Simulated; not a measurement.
## Be3Hg: single-point calculation

The run: single-point calculation of Be3Hg (Pm-3m, 4 atoms in the cell). Method and program: DFT PBE, scalar-relativistic, plane waves, PAW, no spin polarisation.

The structure was made by swapping elements on the sites of another compound; it need not be a known phase. It belongs to a series of runs on one base structure; here: Cu3Au (L1_2) type (Pm-3m, No. 221). Figures and captions count atoms from 1; the log counts them from 0 in places.

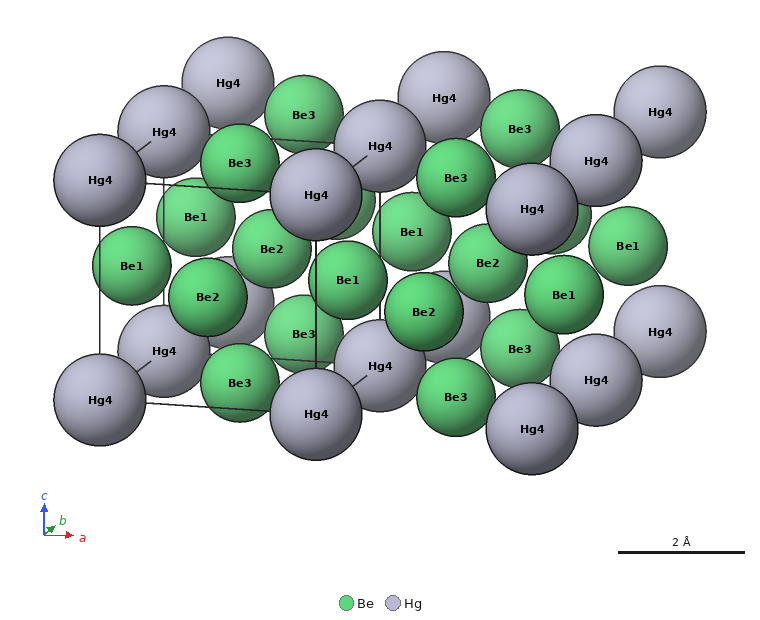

Figure 1. The input geometry (spheres-only view of the cell of the calculation, repeated 2 × 2 × 1, seen slightly off an axis; atoms are numbered from 1 in the order of the input).

## Input file
```yaml
crystal:
  lattice:
    - [3.602076454, 0.0, 0.0]
    - [0.0, 3.602076454, 0.0]
    - [0.0, 0.0, 3.602076454]
  atoms:
    - { symbol: Be, position: [0.0, 0.5, 0.5] }
    - { symbol: Be, position: [0.5, 0.0, 0.5] }
    - { symbol: Be, position: [0.5, 0.5, 0.0] }
    - { symbol: Hg, position: [0.0, 0.0, 0.0] }
basis:
  ecutwfc: 420
kpoints:
  mp_grid: { grid: [6, 6, 6] }
hamiltonian:
  xc: pbe
scf:
  occupations: { method: gaussian, width: 0.1 }
  lower_state_search: "off"
output:
  forces: true
  stress: true
  eigenvalues: true
```

Hardware: 1 thread of Intel Xeon @ 2.50GHz (Skylake/Cascade Lake), 192 GiB of memory available, shared host.

Launched with:
```bash
dft run input.yaml --threads 1 --pin off --max-ram 2560MiB --backend cpu --events-out ev --progress --plain --runs-dir out
```

## The program's output
```
Engine: dft, x86_64-unknown-linux-gnu
Pseudopotentials: kind: paw
Pseudopotential: Be, paw, valence charge 2, recommended cutoff 420 eV (normal), Be.paw
Pseudopotential: Hg, paw, valence charge 20, recommended cutoff 420 eV (normal), Hg.paw
Functional definition: PBE
  parameter kappa = 0.804
  parameter beta = 0.06672455060314922
  exchange = pbe_x(kappa = kappa, mu = beta*pi^2/3)
  correlation = pbe_c(beta = beta)
Crystal: 4 atoms, lattice volume = 46.737 Å³
Basis set: ecut = 420 eV, 925 PW (Γ), exchange–correlation on 50×50×50 points (8 copies of the dense FFT grid, shifted against one another)
Bands: 17, of which v1, the nominal top of the filled ones, is band 13 counted from 1 (12 counted from 0)
Symmetry: 48 space group operations
Space group: Pm-3m (ITA 221), of the structure as read, at distance tolerance 3.6e-5 Å
k-points: 20 of 216
Non-local potential: Be, projectors of the file, l = 0: 2, l = 1: 2, l = 2: 1
Non-local potential: Hg, projectors of the file, l = 0: 3, l = 1: 2, l = 2: 2, l = 3: 1
PAW form: soft (Blöchl's): semilocal exchange-correlation on the pseudo side does not see the compensation charge
PAW one-centre angular grid: Be, 110 points (default); XC on 64 Gauss nodes
PAW one-centre angular grid: Hg, 590 points (default); XC on 64 Gauss nodes
Initial density: superposition of atomic densities (neutral atoms: chi_scale 0, normalization atom), corrected by the library's trained network
Initial wavefunctions: pseudopotential atomic-orbital guess
Functional: x = pbe(κ = 0.804, μ = 0.2195149727645171), c = pbe(β = 0.06672455060314922)
SCF iter   1: F=—  HF=-14089.984614 eV  |F-HF|=—  |Δ(HF+E_count)|=         —  Δρ=3.42e-3  dr2=9.52e-3  ethr=1.77e-3  ⟨swp⟩=5.1  Hψ=1549  notcnv=0
preconditioner: auto → Resta (q_TF=auto, 2.474 Å⁻¹)  ε∞=5.9  [insulator: Δε(μ)=0.190 eV  Ē_g=10.373 eV  σ=0.100 eV  W_gap=0.80  n_scr=18 (ndim 8)  ℏωp=23.0 eV  f_vac=0.000  D(μ)=0.82/eV (n_scr^D=6)  ε∞_Penn≈5.9]
SCF iter   2: F=—  HF=-14089.982762 eV  |F-HF|=—  |Δ(HF+E_count)|=   1.85e-3  Δρ=1.50e-3  dr2=1.85e-3  ethr=3.66e-5  ⟨swp⟩=1.4  Hψ=560  notcnv=0
SCF iter   3: F=—  HF=-14089.982248 eV  |F-HF|=—  |Δ(HF+E_count)|=   5.14e-4  Δρ=4.99e-4  dr2=1.97e-4  ethr=7.10e-6  ⟨swp⟩=2.0  Hψ=398  notcnv=0
SCF iter   4: F=—  HF=-14089.982190 eV  |F-HF|=—  |Δ(HF+E_count)|=   5.88e-5  Δρ=8.10e-5  dr2=3.63e-6  ethr=7.57e-7  ⟨swp⟩=2.0  Hψ=421  notcnv=0
SCF iter   5: F=—  HF=-14089.982159 eV  |F-HF|=—  |Δ(HF+E_count)|=   3.02e-5  Δρ=1.56e-5  dr2=7.59e-8  ethr=1.40e-8  ⟨swp⟩=2.3  Hψ=510  notcnv=0
SCF iter   6: F=-14089.982159 eV  HF=-14089.982159 eV  |F-HF|=4.77e-10  |Δ(HF+E_count)|=   8.61e-9  Δρ=1.35e-6  dr2=8.46e-10  ethr=2.92e-10  ⟨swp⟩=2.5  Hψ=1240  notcnv=0
SCF 1 converged in 6 iterations: F = -14089.982159 eV  dr2 = 8.46e-10
  greatest PAW one-centre occupation: 1.000 electrons in one spin orbital (limit 2), on the Hg atom at site 3 (counted from 0), in its partial waves of l = 0
SCF converged after 6 iterations
Free energy (F): -14089.982159 eV
Harris-Foulkes:  -14089.982159 eV  (|F-HF|=4.77e-10)
Internal energy: -14089.978267 eV  (E = F + TS)
E sigma→0 (E₀):  -14089.980213 eV
Entropy (-TS):   -0.003893 eV (-0.973 meV/atom)
Fermi energy:    12.666776 eV
--- Per-component energies (eV) ---
  E_band       = -420.527419
  E_kinetic    = 661.859688
  E_local      = -3179.423407  (includes V_loc(G=0)·N_el)
  E_nonlocal   = 79.120410
  E_hartree    = 1391.575187
  E_xc         = -280.015272
  E_vxc        = -325.429444  (∫ρ·V_xc dr)
  E_paw        = -10119.181412  (= ΣΔE_a)
  E_vpaw       = -439.804122  (= ΣTr[D̂ρ^β])
  E_aug_tail   = 0.000908  (compensation charges beyond the density's cutoff)
  E_ewald      = -2643.914370
  E_smearing   = -0.003893  (= −TS)
  E_closure    = 0.000000  (closes the sum)
  Σ components = -14089.982159   (vs F -14089.982159, Δ=0.00e0)
--- Forces (eV/Å), atoms counted from 1 ---
  atom   1  Be     0.00000000    -0.00000000    -0.00000000
  atom   2  Be     0.00000000    -0.00000000     0.00000000
  atom   3  Be     0.00000000    -0.00000000     0.00000000
  atom   4  Hg    -0.00000000    -0.00000000     0.00000000
  max |Σ_I F_I| component: 6.82e-31 eV/Å
--- Stress (GPa, compression-positive) ---
       -0.298438      -0.000000       0.000000
       -0.000000      -0.298438       0.000000
        0.000000       0.000000      -0.298438
  P = ⅓ Tr σ = -0.2984 GPa (-2.984 kbar)
--- Band table (eV; the first three rows and the last of 20) ---
  k-point 0: bands = ["-104.0413", "-52.4418", "-52.4418", "-52.4418", "1.1970", "3.3983", "3.3983", "4.2334", "4.2334", "4.2334", "10.5112", "10.5112", "10.5112", "14.4736", "17.0475", "17.0475", "18.3747"]
  k-point 1: bands = ["-104.0413", "-52.4427", "-52.4417", "-52.4417", "1.4867", "3.3978", "3.5155", "4.0901", "4.0901", "4.2418", "9.0531", "11.0022", "11.0022", "15.3386", "17.0832", "17.9558", "18.0216"]
  k-point 2: bands = ["-104.0413", "-52.4447", "-52.4415", "-52.4415", "2.1909", "3.3969", "3.8335", "3.8335", "3.9168", "4.2588", "6.8296", "12.2912", "12.2912", "15.6640", "16.3178", "16.3178", "17.2043"]
  k-point 19: bands = ["-104.0412", "-52.4451", "-52.4451", "-52.4451", "3.3296", "3.3296", "3.3296", "4.6290", "4.6290", "8.4962", "8.4962", "8.4962", "8.5277", "9.4121", "13.4966", "13.4966", "13.4966"]
```

## Summary

```json
{"quantity": "outcome", "value": "converged"}
{"quantity": "space group (tolerance 0.01 Å)", "value": "Pm-3m (221)"}
{"quantity": "electrons treated", "value": "26"}
{"quantity": "free energy", "value": "−14089.9822 eV"}
{"quantity": "Fermi energy", "value": "12.667 eV"}
{"quantity": "gap on the k-point mesh", "value": "none (metallic)"}
{"quantity": "pressure", "value": "−0.30 GPa"}
{"quantity": "largest force (length of the vector)", "value": "under 0.001 eV/Å"}
{"quantity": "wall time", "value": "2.2 s"}
{"quantity": "peak memory", "value": "0.34 GiB"}
```

Spin–orbit coupling is left out, which matters for Hg.
